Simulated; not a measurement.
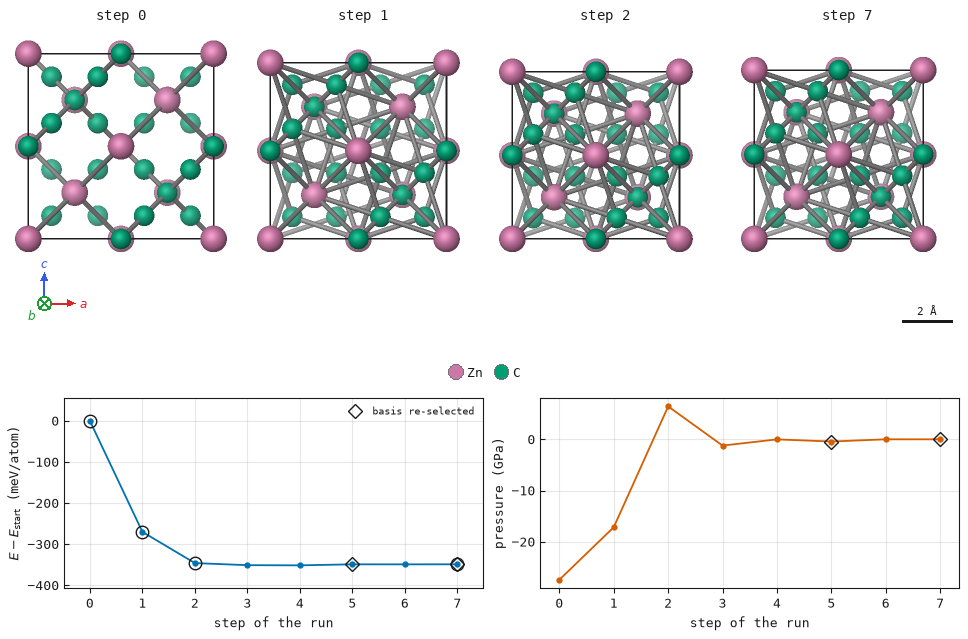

Frames of a relaxation of a crystal of ZnC$_{3}$ (a generated structure, set up in Fd-3m) (coarse preliminary run), marked on the history of the run. Style: ball-and-stick. Shown: the conventional cell (4 times the calculation's cell), along the b axis. Lengths and directions refer to the drawn axes.

Theory: DFT PBE, scalar-relativistic, plane waves, PAW.

The input:
```yaml
crystal:
  lattice:
    - [0.0, 3.7380455, 3.7380455]
    - [3.7380455, 0.0, 3.7380455]
    - [3.7380455, 3.7380455, 0.0]
  atoms:
    - { symbol: Zn, position: [0.0, 0.0, 0.0] }
    - { symbol: Zn, position: [0.25, 0.25, 0.25] }
    - { symbol: C, position: [0.625, 0.625, 0.625] }
    - { symbol: C, position: [0.625, 0.625, 0.125] }
    - { symbol: C, position: [0.625, 0.125, 0.625] }
    - { symbol: C, position: [0.125, 0.625, 0.625] }
    - { symbol: C, position: [0.75, 0.75, 0.75] }
    - { symbol: C, position: [0.5, 0.5, 0.5] }
basis:
  ecutwfc: 420
kpoints:
  mp_grid: { grid: [4, 4, 4] }
hamiltonian:
  xc: pbe
scf:
  occupations: { method: gaussian, width: 0.1 }
  lower_state_search: "off"
output:
  forces: true
  stress: true
  eigenvalues: true
relax:
  adjacent_minimum: "off"
  f_tol: 0.04
  max_steps: 70
  cell: { stress_tol: 0.4 }
```

Command:
```bash
dft run input.yaml --threads 1 --pin off --max-ram 2560MiB --backend cpu --events-out ev --progress --plain --runs-dir out
```

### What happens along the run?

The atoms keep their places relative to the cell (all moves are under 0.005 Å). The volume changes by −24.3 %, with a = b = c 7.476 → 6.815 Å (−8.8 %). Some distances before and after: Zn1–C7 3.237 → 2.951 Å, Zn1–Zn2 3.237 → 2.951 Å, Zn1–C3 3.099 → 2.825 Å, C3–C7 1.619 → 1.475 Å. The space group stays Fd-3m (No. 227). Over 5 accepted moves (7 points after the start) the energy falls by 349 meV per atom. All forces vanish by symmetry, so only the cell relaxes. Pressure: −27.42 GPa at the start and 0.00 GPa at the end. The SCF was repeated twice at an unchanged geometry on a basis and grid sized afresh for the cell, which shifted the energy by 2.5 meV per atom at most. The run took 16 s on 1 thread of Intel(R) Xeon(R) Processor @ 2.70GHz, on a shared host, peak memory 0.39 GiB. Energy changes below include the shifts from bases selected anew. From step 0 to 1: volume −14.0 %, energy −270 meV per atom. From step 1 to 2: volume −14.6 %, energy −75.9 meV per atom. From step 2 to 7: volume +3.2 %, energy −2.9 meV per atom.

```json
{"step": "0", "E − E(0), meV/atom": "0.00", "pressure, GPa": "-27.42", "volume, Å³/atom": "13.058", "note": ""}
{"step": "1", "E − E(0), meV/atom": "-270.02", "pressure, GPa": "-17.15", "volume, Å³/atom": "11.224", "note": ""}
{"step": "2", "E − E(0), meV/atom": "-345.94", "pressure, GPa": "6.43", "volume, Å³/atom": "9.584", "note": ""}
{"step": "3", "E − E(0), meV/atom": "-350.99", "pressure, GPa": "-1.22", "volume, Å³/atom": "9.982", "note": ""}
{"step": "4", "E − E(0), meV/atom": "-351.44", "pressure, GPa": "-0.01", "volume, Å³/atom": "9.913", "note": ""}
{"step": "5", "E − E(0), meV/atom": "-348.93", "pressure, GPa": "-0.42", "volume, Å³/atom": "9.913", "note": "same geometry, new basis"}
{"step": "6", "E − E(0), meV/atom": "-349.02", "pressure, GPa": "0.01", "volume, Å³/atom": "9.889", "note": ""}
{"step": "7", "E − E(0), meV/atom": "-348.88", "pressure, GPa": "0.00", "volume, Å³/atom": "9.889", "note": "same geometry, new basis"}
```
